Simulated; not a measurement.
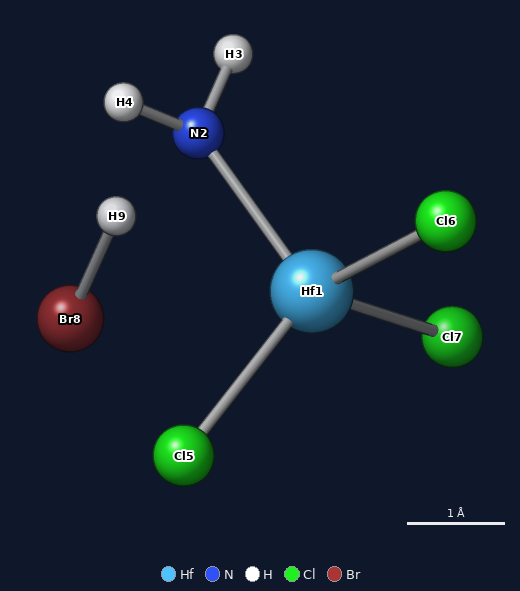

*The structure as given in the input (ball-and-stick view, seen at a tilt; atoms are numbered from 1 in the order of the input). Sticks mark near contacts.*

Bond lengths as drawn: Br–H 1.51 Å, Cl–Hf 2.35 Å, Hf–N 2.07 Å and H–N 1.03 Å.

## Molecular dynamics, with input and output: HfNH₃BrCl₃ (part 1 of 5)

HfNH₃BrCl₃, computed with RKS PBE/def2-SVP.

It belongs to a series of runs on one base structure; here: dynamics from the highest image of the converged band. Figures and captions count atoms from 1; the log counts them from 0 in places.

Log
```
Engine: dft, aarch64-unknown-linux-gnu
Functional definition: PBE
  parameter kappa = 0.804
  parameter beta = 0.06672455060314922
  exchange = pbe_x(kappa = kappa, mu = beta*pi^2/3)
  correlation = pbe_c(beta = beta)
1590 factors; their error is unknown
mean field evaluation 1: about -110411.0441 eV, gradient 6.4e1 eV
mean field evaluation 2: about -110346.6607 eV, gradient 1.6e2 eV
mean field evaluation 4: about -110418.5499 eV, gradient 1.9e1 eV
mean field evaluation 8: about -110419.5177 eV, gradient 9.8e-2 eV
mean field evaluation 16: about -110419.3686 eV, gradient 6.3e-5 eV
mean field -110419.36857100 eV, -4057.8369500482 hartree, gradient 6.3e-5 eV, S^2 0.000000; 0 other end points of the search recorded, 0 dependent functions left out
the calculation of the forces begins
reference -110419.36865028 eV, -4057.8369529614 hartree; 54, 54 occupied and 93, 93 virtual orbitals, 1590 factors
md step     0: t =     0.00 fs  T =   100.0 K  F+E_penalty+E_count = -110419.36857100 eV  E_kin = 0.090482 eV  conserved = -110419.27808900 eV  (28 SCF iters)
these checks for a lower state are left out or cut short: starts, cluster_reference, orbital_swaps, neighbouring_geometries, increment
1590 factors; their error is unknown
mean field -110419.36723613 eV, -4057.8369009927 hartree, gradient 1.2e-5 eV, S^2 0.000000; 0 other end points of the search recorded, 0 dependent functions left out
the calculation of the forces begins
reference -110419.36731541 eV, -4057.8369039061 hartree; 54, 54 occupied and 93, 93 virtual orbitals, 1590 factors
md step     1: t =     0.50 fs  T =    98.6 K  F+E_penalty+E_count = -110419.36723613 eV  E_kin = 0.089183 eV  conserved = -110419.27805275 eV  (31 SCF iters)
[... from here on the SCF iterations and repeated set-up lines of each step are left out, up to the last step ...]
md step     2: t =     1.00 fs  T =    94.8 K  F+E_penalty+E_count = -110419.36373858 eV  E_kin = 0.085764 eV  conserved = -110419.27797467 eV  (31 SCF iters)
md step     3: t =     1.50 fs  T =    90.0 K  F+E_penalty+E_count = -110419.35927899 eV  E_kin = 0.081392 eV  conserved = -110419.27788663 eV  (32 SCF iters)
md step     4: t =     2.00 fs  T =    85.6 K  F+E_penalty+E_count = -110419.35523101 eV  E_kin = 0.077412 eV  conserved = -110419.27781882 eV  (32 SCF iters)
md step     5: t =     2.50 fs  T =    82.7 K  F+E_penalty+E_count = -110419.35266072 eV  E_kin = 0.074869 eV  conserved = -110419.27779163 eV  (32 SCF iters)
md step     6: t =     3.00 fs  T =    82.0 K  F+E_penalty+E_count = -110419.35199648 eV  E_kin = 0.074184 eV  conserved = -110419.27781231 eV  (31 SCF iters)
md step     7: t =     3.50 fs  T =    82.9 K  F+E_penalty+E_count = -110419.35291428 eV  E_kin = 0.075041 eV  conserved = -110419.27787330 eV  (30 SCF iters)
md step     8: t =     4.00 fs  T =    84.6 K  F+E_penalty+E_count = -110419.35445792 eV  E_kin = 0.076504 eV  conserved = -110419.27795434 eV  (32 SCF iters)
md step     9: t =     4.50 fs  T =    85.5 K  F+E_penalty+E_count = -110419.35536825 eV  E_kin = 0.077343 eV  conserved = -110419.27802545 eV  (32 SCF iters)
md step    10: t =     5.00 fs  T =    84.5 K  F+E_penalty+E_count = -110419.35455572 eV  E_kin = 0.076499 eV  conserved = -110419.27805629 eV  (32 SCF iters)
md step    11: t =     5.50 fs  T =    81.3 K  F+E_penalty+E_count = -110419.35157390 eV  E_kin = 0.073546 eV  conserved = -110419.27802792 eV  (32 SCF iters)
md step    12: t =     6.00 fs  T =    76.2 K  F+E_penalty+E_count = -110419.34689706 eV  E_kin = 0.068951 eV  conserved = -110419.27794654 eV  (32 SCF iters)
md step    13: t =     6.50 fs  T =    70.7 K  F+E_penalty+E_count = -110419.34180665 eV  E_kin = 0.063960 eV  conserved = -110419.27784707 eV  (32 SCF iters)
md step    14: t =     7.00 fs  T =    66.4 K  F+E_penalty+E_count = -110419.33784415 eV  E_kin = 0.060065 eV  conserved = -110419.27777945 eV  (32 SCF iters)
md step    15: t =     7.50 fs  T =    64.4 K  F+E_penalty+E_count = -110419.33604869 eV  E_kin = 0.058268 eV  conserved = -110419.27778060 eV  (30 SCF iters)
md step    16: t =     8.00 fs  T =    64.7 K  F+E_penalty+E_count = -110419.33639996 eV  E_kin = 0.058549 eV  conserved = -110419.27785073 eV  (32 SCF iters)
md step    17: t =     8.50 fs  T =    66.2 K  F+E_penalty+E_count = -110419.33781639 eV  E_kin = 0.059864 eV  conserved = -110419.27795270 eV  (52 SCF iters)
md step    18: t =     9.00 fs  T =    67.1 K  F+E_penalty+E_count = -110419.33871631 eV  E_kin = 0.060681 eV  conserved = -110419.27803542 eV  (32 SCF iters)
md step    19: t =     9.50 fs  T =    66.0 K  F+E_penalty+E_count = -110419.33779734 eV  E_kin = 0.059735 eV  conserved = -110419.27806268 eV  (32 SCF iters)
md step    20: t =    10.00 fs  T =    62.5 K  F+E_penalty+E_count = -110419.33460275 eV  E_kin = 0.056575 eV  conserved = -110419.27802790 eV  (32 SCF iters)
md step    21: t =    10.50 fs  T =    57.1 K  F+E_penalty+E_count = -110419.32964075 eV  E_kin = 0.051690 eV  conserved = -110419.27795060 eV  (31 SCF iters)
md step    22: t =    11.00 fs  T =    51.1 K  F+E_penalty+E_count = -110419.32409638 eV  E_kin = 0.046234 eV  conserved = -110419.27786266 eV  (31 SCF iters)
md step    23: t =    11.50 fs  T =    45.9 K  F+E_penalty+E_count = -110419.31933770 eV  E_kin = 0.041543 eV  conserved = -110419.27779448 eV  (32 SCF iters)
md step    24: t =    12.00 fs  T =    42.7 K  F+E_penalty+E_count = -110419.31643193 eV  E_kin = 0.038665 eV  conserved = -110419.27776701 eV  (32 SCF iters)
md step    25: t =    12.50 fs  T =    42.0 K  F+E_penalty+E_count = -110419.31581285 eV  E_kin = 0.038026 eV  conserved = -110419.27778693 eV  (32 SCF iters)
md step    26: t =    13.00 fs  T =    43.5 K  F+E_penalty+E_count = -110419.31716825 eV  E_kin = 0.039321 eV  conserved = -110419.27784716 eV  (32 SCF iters)
md step    27: t =    13.50 fs  T =    46.0 K  F+E_penalty+E_count = -110419.31955415 eV  E_kin = 0.041626 eV  conserved = -110419.27792809 eV  (32 SCF iters)
md step    28: t =    14.00 fs  T =    48.3 K  F+E_penalty+E_count = -110419.32171126 eV  E_kin = 0.043710 eV  conserved = -110419.27800131 eV  (32 SCF iters)
md step    29: t =    14.50 fs  T =    49.2 K  F+E_penalty+E_count = -110419.32251723 eV  E_kin = 0.044480 eV  conserved = -110419.27803682 eV  (32 SCF iters)
md step    30: t =    15.00 fs  T =    48.0 K  F+E_penalty+E_count = -110419.32145070 eV  E_kin = 0.043435 eV  conserved = -110419.27801565 eV  (32 SCF iters)
md step    31: t =    15.50 fs  T =    45.2 K  F+E_penalty+E_count = -110419.31887833 eV  E_kin = 0.040937 eV  conserved = -110419.27794126 eV  (32 SCF iters)
md step    32: t =    16.00 fs  T =    42.1 K  F+E_penalty+E_count = -110419.31598064 eV  E_kin = 0.038135 eV  conserved = -110419.27784528 eV  (31 SCF iters)
md step    33: t =    16.50 fs  T =    40.3 K  F+E_penalty+E_count = -110419.31425276 eV  E_kin = 0.036477 eV  conserved = -110419.27777580 eV  (31 SCF iters)
md step    34: t =    17.00 fs  T =    40.9 K  F+E_penalty+E_count = -110419.31476666 eV  E_kin = 0.036995 eV  conserved = -110419.27777130 eV  (33 SCF iters)
md step    35: t =    17.50 fs  T =    43.9 K  F+E_penalty+E_count = -110419.31758965 eV  E_kin = 0.039754 eV  conserved = -110419.27783612 eV  (32 SCF iters)
md step    36: t =    18.00 fs  T =    48.4 K  F+E_penalty+E_count = -110419.32172056 eV  E_kin = 0.043784 eV  conserved = -110419.27793689 eV  (31 SCF iters)
md step    37: t =    18.50 fs  T =    52.6 K  F+E_penalty+E_count = -110419.32559335 eV  E_kin = 0.047570 eV  conserved = -110419.27802370 eV  (32 SCF iters)
md step    38: t =    19.00 fs  T =    55.0 K  F+E_penalty+E_count = -110419.32783886 eV  E_kin = 0.049780 eV  conserved = -110419.27805856 eV  (32 SCF iters)
md step    39: t =    19.50 fs  T =    55.1 K  F+E_penalty+E_count = -110419.32787734 eV  E_kin = 0.049845 eV  conserved = -110419.27803198 eV  (32 SCF iters)
md step    40: t =    20.00 fs  T =    53.2 K  F+E_penalty+E_count = -110419.32608243 eV  E_kin = 0.048121 eV  conserved = -110419.27796121 eV  (32 SCF iters)
md step    41: t =    20.50 fs  T =    50.5 K  F+E_penalty+E_count = -110419.32352932 eV  E_kin = 0.045652 eV  conserved = -110419.27787718 eV  (32 SCF iters)
md step    42: t =    21.00 fs  T =    48.3 K  F+E_penalty+E_count = -110419.32151864 eV  E_kin = 0.043708 eV  conserved = -110419.27781046 eV  (32 SCF iters)
md step    43: t =    21.50 fs  T =    47.9 K  F+E_penalty+E_count = -110419.32109385 eV  E_kin = 0.043312 eV  conserved = -110419.27778179 eV  (32 SCF iters)
md step    44: t =    22.00 fs  T =    49.6 K  F+E_penalty+E_count = -110419.32270439 eV  E_kin = 0.044905 eV  conserved = -110419.27779916 eV  (31 SCF iters)
md step    45: t =    22.50 fs  T =    53.3 K  F+E_penalty+E_count = -110419.32607949 eV  E_kin = 0.048223 eV  conserved = -110419.27785631 eV  (32 SCF iters)
md step    46: t =    23.00 fs  T =    57.9 K  F+E_penalty+E_count = -110419.33032582 eV  E_kin = 0.052391 eV  conserved = -110419.27793511 eV  (31 SCF iters)
md step    47: t =    23.50 fs  T =    62.1 K  F+E_penalty+E_count = -110419.33421985 eV  E_kin = 0.056211 eV  conserved = -110419.27800869 eV  (32 SCF iters)
md step    48: t =    24.00 fs  T =    64.7 K  F+E_penalty+E_count = -110419.33663517 eV  E_kin = 0.058587 eV  conserved = -110419.27804830 eV  (32 SCF iters)
md step    49: t =    24.50 fs  T =    65.2 K  F+E_penalty+E_count = -110419.33699064 eV  E_kin = 0.058957 eV  conserved = -110419.27803407 eV  (31 SCF iters)
md step    50: t =    25.00 fs  T =    63.6 K  F+E_penalty+E_count = -110419.33554667 eV  E_kin = 0.057579 eV  conserved = -110419.27796731 eV  (52 SCF iters)
md step    51: t =    25.50 fs  T =    61.3 K  F+E_penalty+E_count = -110419.33336703 eV  E_kin = 0.055491 eV  conserved = -110419.27787611 eV  (32 SCF iters)
md step    52: t =    26.00 fs  T =    59.8 K  F+E_penalty+E_count = -110419.33187338 eV  E_kin = 0.054067 eV  conserved = -110419.27780588 eV  (32 SCF iters)
md step    53: t =    26.50 fs  T =    60.1 K  F+E_penalty+E_count = -110419.33214865 eV  E_kin = 0.054354 eV  conserved = -110419.27779490 eV  (32 SCF iters)
md step    54: t =    27.00 fs  T =    62.5 K  F+E_penalty+E_count = -110419.33435828 eV  E_kin = 0.056508 eV  conserved = -110419.27785014 eV  (30 SCF iters)
md step    55: t =    27.50 fs  T =    66.0 K  F+E_penalty+E_count = -110419.33764802 eV  E_kin = 0.059706 eV  conserved = -110419.27794171 eV  (31 SCF iters)
md step    56: t =    28.00 fs  T =    69.2 K  F+E_penalty+E_count = -110419.34059454 eV  E_kin = 0.062572 eV  conserved = -110419.27802221 eV  (32 SCF iters)
md step    57: t =    28.50 fs  T =    70.6 K  F+E_penalty+E_count = -110419.34192891 eV  E_kin = 0.063875 eV  conserved = -110419.27805431 eV  (31 SCF iters)
md step    58: t =    29.00 fs  T =    69.7 K  F+E_penalty+E_count = -110419.34111679 eV  E_kin = 0.063088 eV  conserved = -110419.27802834 eV  (32 SCF iters)
md step    59: t =    29.50 fs  T =    66.9 K  F+E_penalty+E_count = -110419.33852618 eV  E_kin = 0.060566 eV  conserved = -110419.27796040 eV  (32 SCF iters)
md step    60: t =    30.00 fs  T =    63.3 K  F+E_penalty+E_count = -110419.33518830 eV  E_kin = 0.057308 eV  conserved = -110419.27788070 eV  (32 SCF iters)
md step    61: t =    30.50 fs  T =    60.3 K  F+E_penalty+E_count = -110419.33233681 eV  E_kin = 0.054518 eV  conserved = -110419.27781832 eV  (32 SCF iters)
md step    62: t =    31.00 fs  T =    58.7 K  F+E_penalty+E_count = -110419.33094992 eV  E_kin = 0.053157 eV  conserved = -110419.27779252 eV  (31 SCF iters)
md step    63: t =    31.50 fs  T =    59.3 K  F+E_penalty+E_count = -110419.33144101 eV  E_kin = 0.053632 eV  conserved = -110419.27780883 eV  (32 SCF iters)
md step    64: t =    32.00 fs  T =    61.6 K  F+E_penalty+E_count = -110419.33355834 eV  E_kin = 0.055697 eV  conserved = -110419.27786120 eV  (32 SCF iters)
md step    65: t =    32.50 fs  T =    64.7 K  F+E_penalty+E_count = -110419.33648401 eV  E_kin = 0.058551 eV  conserved = -110419.27793292 eV  (32 SCF iters)
md step    66: t =    33.00 fs  T =    67.5 K  F+E_penalty+E_count = -110419.33910233 eV  E_kin = 0.061102 eV  conserved = -110419.27800030 eV  (32 SCF iters)
md step    67: t =    33.50 fs  T =    68.9 K  F+E_penalty+E_count = -110419.34037897 eV  E_kin = 0.062341 eV  conserved = -110419.27803801 eV  (32 SCF iters)
md step    68: t =    34.00 fs  T =    68.2 K  F+E_penalty+E_count = -110419.33975748 eV  E_kin = 0.061730 eV  conserved = -110419.27802796 eV  (31 SCF iters)
md step    69: t =    34.50 fs  T =    65.7 K  F+E_penalty+E_count = -110419.33742914 eV  E_kin = 0.059459 eV  conserved = -110419.27797021 eV  (31 SCF iters)
md step    70: t =    35.00 fs  T =    62.4 K  F+E_penalty+E_count = -110419.33431621 eV  E_kin = 0.056428 eV  conserved = -110419.27788840 eV  (32 SCF iters)
md step    71: t =    35.50 fs  T =    59.5 K  F+E_penalty+E_count = -110419.33169577 eV  E_kin = 0.053873 eV  conserved = -110419.27782248 eV  (32 SCF iters)
md step    72: t =    36.00 fs  T =    58.3 K  F+E_penalty+E_count = -110419.33058605 eV  E_kin = 0.052778 eV  conserved = -110419.27780776 eV  (31 SCF iters)
md step    73: t =    36.50 fs  T =    59.0 K  F+E_penalty+E_count = -110419.33121268 eV  E_kin = 0.053360 eV  conserved = -110419.27785268 eV  (32 SCF iters)
md step    74: t =    37.00 fs  T =    60.7 K  F+E_penalty+E_count = -110419.33288434 eV  E_kin = 0.054952 eV  conserved = -110419.27793254 eV  (32 SCF iters)
md step    75: t =    37.50 fs  T =    62.3 K  F+E_penalty+E_count = -110419.33436854 eV  E_kin = 0.056364 eV  conserved = -110419.27800441 eV  (31 SCF iters)
md step    76: t =    38.00 fs  T =    62.4 K  F+E_penalty+E_count = -110419.33453944 eV  E_kin = 0.056505 eV  conserved = -110419.27803397 eV  (31 SCF iters)
md step    77: t =    38.50 fs  T =    60.7 K  F+E_penalty+E_count = -110419.33291278 eV  E_kin = 0.054902 eV  conserved = -110419.27801097 eV  (32 SCF iters)
md step    78: t =    39.00 fs  T =    57.3 K  F+E_penalty+E_count = -110419.32981326 eV  E_kin = 0.051863 eV  conserved = -110419.27795038 eV  (31 SCF iters)
md step    79: t =    39.50 fs  T =    53.4 K  F+E_penalty+E_count = -110419.32615974 eV  E_kin = 0.048280 eV  conserved = -110419.27787959 eV  (31 SCF iters)
md step    80: t =    40.00 fs  T =    50.0 K  F+E_penalty+E_count = -110419.32304693 eV  E_kin = 0.045222 eV  conserved = -110419.27782477 eV  (31 SCF iters)
md step    81: t =    40.50 fs  T =    48.1 K  F+E_penalty+E_count = -110419.32133306 eV  E_kin = 0.043531 eV  conserved = -110419.27780250 eV  (32 SCF iters)
md step    82: t =    41.00 fs  T =    48.1 K  F+E_penalty+E_count = -110419.32137127 eV  E_kin = 0.043554 eV  conserved = -110419.27781753 eV  (31 SCF iters)
md step    83: t =    41.50 fs  T =    49.8 K  F+E_penalty+E_count = -110419.32292758 eV  E_kin = 0.045064 eV  conserved = -110419.27786400 eV  (52 SCF iters)
md step    84: t =    42.00 fs  T =    52.3 K  F+E_penalty+E_count = -110419.32527063 eV  E_kin = 0.047343 eV  conserved = -110419.27792804 eV  (32 SCF iters)
md step    85: t =    42.50 fs  T =    54.6 K  F+E_penalty+E_count = -110419.32739654 eV  E_kin = 0.049407 eV  conserved = -110419.27798987 eV  (31 SCF iters)
md step    86: t =    43.00 fs  T =    55.6 K  F+E_penalty+E_count = -110419.32834748 eV  E_kin = 0.050320 eV  conserved = -110419.27802764 eV  (31 SCF iters)
md step    87: t =    43.50 fs  T =    54.7 K  F+E_penalty+E_count = -110419.32755596 eV  E_kin = 0.049532 eV  conserved = -110419.27802440 eV  (32 SCF iters)
md step    88: t =    44.00 fs  T =    52.1 K  F+E_penalty+E_count = -110419.32510220 eV  E_kin = 0.047125 eV  conserved = -110419.27797713 eV  (32 SCF iters)
md step    89: t =    44.50 fs  T =    48.5 K  F+E_penalty+E_count = -110419.32174573 eV  E_kin = 0.043843 eV  conserved = -110419.27790310 eV  (32 SCF iters)
md step    90: t =    45.00 fs  T =    45.1 K  F+E_penalty+E_count = -110419.31864505 eV  E_kin = 0.040809 eV  conserved = -110419.27783631 eV  (32 SCF iters)
md step    91: t =    45.50 fs  T =    43.1 K  F+E_penalty+E_count = -110419.31683476 eV  E_kin = 0.039024 eV  conserved = -110419.27781041 eV  (32 SCF iters)
md step    92: t =    46.00 fs  T =    43.0 K  F+E_penalty+E_count = -110419.31671594 eV  E_kin = 0.038878 eV  conserved = -110419.27783826 eV  (32 SCF iters)
md step    93: t =    46.50 fs  T =    44.2 K  F+E_penalty+E_count = -110419.31786409 eV  E_kin = 0.039961 eV  conserved = -110419.27790291 eV  (32 SCF iters)
md step    94: t =    47.00 fs  T =    45.7 K  F+E_penalty+E_count = -110419.31928587 eV  E_kin = 0.041318 eV  conserved = -110419.27796818 eV  (32 SCF iters)
md step    95: t =    47.50 fs  T =    46.4 K  F+E_penalty+E_count = -110419.31996554 eV  E_kin = 0.041964 eV  conserved = -110419.27800136 eV  (32 SCF iters)
md step    96: t =    48.00 fs  T =    45.7 K  F+E_penalty+E_count = -110419.31936757 eV  E_kin = 0.041377 eV  conserved = -110419.27799032 eV  (31 SCF iters)
md step    97: t =    48.50 fs  T =    43.9 K  F+E_penalty+E_count = -110419.31763364 eV  E_kin = 0.039688 eV  conserved = -110419.27794556 eV  (32 SCF iters)
md step    98: t =    49.00 fs  T =    41.5 K  F+E_penalty+E_count = -110419.31543510 eV  E_kin = 0.037545 eV  conserved = -110419.27788979 eV  (32 SCF iters)
md step    99: t =    49.50 fs  T =    39.5 K  F+E_penalty+E_count = -110419.31362893 eV  E_kin = 0.035784 eV  conserved = -110419.27784516 eV  (31 SCF iters)
md step   100: t =    50.00 fs  T =    38.8 K  F+E_penalty+E_count = -110419.31291092 eV  E_kin = 0.035085 eV  conserved = -110419.27782550 eV  (31 SCF iters)
md step   101: t =    50.50 fs  T =    39.5 K  F+E_penalty+E_count = -110419.31359079 eV  E_kin = 0.035756 eV  conserved = -110419.27783498 eV  (32 SCF iters)
md step   102: t =    51.00 fs  T =    41.6 K  F+E_penalty+E_count = -110419.31551986 eV  E_kin = 0.037650 eV  conserved = -110419.27786958 eV  (32 SCF iters)
md step   103: t =    51.50 fs  T =    44.5 K  F+E_penalty+E_count = -110419.31815081 eV  E_kin = 0.040231 eV  conserved = -110419.27791974 eV  (31 SCF iters)
md step   104: t =    52.00 fs  T =    47.2 K  F+E_penalty+E_count = -110419.32069710 eV  E_kin = 0.042727 eV  conserved = -110419.27797049 eV  (32 SCF iters)
md step   105: t =    52.50 fs  T =    49.0 K  F+E_penalty+E_count = -110419.32237237 eV  E_kin = 0.044368 eV  conserved = -110419.27800463 eV  (32 SCF iters)
md step   106: t =    53.00 fs  T =    49.4 K  F+E_penalty+E_count = -110419.32266584 eV  E_kin = 0.044659 eV  conserved = -110419.27800671 eV  (32 SCF iters)
md step   107: t =    53.50 fs  T =    48.2 K  F+E_penalty+E_count = -110419.32157477 eV  E_kin = 0.043603 eV  conserved = -110419.27797159 eV  (32 SCF iters)
md step   108: t =    54.00 fs  T =    46.2 K  F+E_penalty+E_count = -110419.31967061 eV  E_kin = 0.041760 eV  conserved = -110419.27791087 eV  (32 SCF iters)
md step   109: t =    54.50 fs  T =    44.3 K  F+E_penalty+E_count = -110419.31790719 eV  E_kin = 0.040055 eV  conserved = -110419.27785177 eV  (32 SCF iters)
md step   110: t =    55.00 fs  T =    43.5 K  F+E_penalty+E_count = -110419.31720033 eV  E_kin = 0.039376 eV  conserved = -110419.27782406 eV  (32 SCF iters)
md step   111: t =    55.50 fs  T =    44.4 K  F+E_penalty+E_count = -110419.31797737 eV  E_kin = 0.040135 eV  conserved = -110419.27784191 eV  (32 SCF iters)
md step   112: t =    56.00 fs  T =    46.5 K  F+E_penalty+E_count = -110419.31996533 eV  E_kin = 0.042071 eV  conserved = -110419.27789383 eV  (32 SCF iters)
md step   113: t =    56.50 fs  T =    49.1 K  F+E_penalty+E_count = -110419.32236348 eV  E_kin = 0.044413 eV  conserved = -110419.27795064 eV  (31 SCF iters)
md step   114: t =    57.00 fs  T =    51.2 K  F+E_penalty+E_count = -110419.32428908 eV  E_kin = 0.046306 eV  conserved = -110419.27798346 eV  (31 SCF iters)
md step   115: t =    57.50 fs  T =    52.2 K  F+E_penalty+E_count = -110419.32521650 eV  E_kin = 0.047236 eV  conserved = -110419.27798073 eV  (32 SCF iters)
md step   116: t =    58.00 fs  T =    52.2 K  F+E_penalty+E_count = -110419.32516358 eV  E_kin = 0.047213 eV  conserved = -110419.27795042 eV  (51 SCF iters)
md step   117: t =    58.50 fs  T =    51.6 K  F+E_penalty+E_count = -110419.32458150 eV  E_kin = 0.046671 eV  conserved = -110419.27791093 eV  (32 SCF iters)
```

The PBE/def2-SVP dynamics run behind this (9 atoms in its input) took 7 min of wall time on 4 threads of Arm Neoverse V2, with a peak memory of 0.27 GiB. Launch command: `dft run input.yaml --threads 4 --pin off --max-ram 5120MiB --backend cpu --events-out ev --progress --plain --runs-dir out`. The host was shared, and the program was a development build.
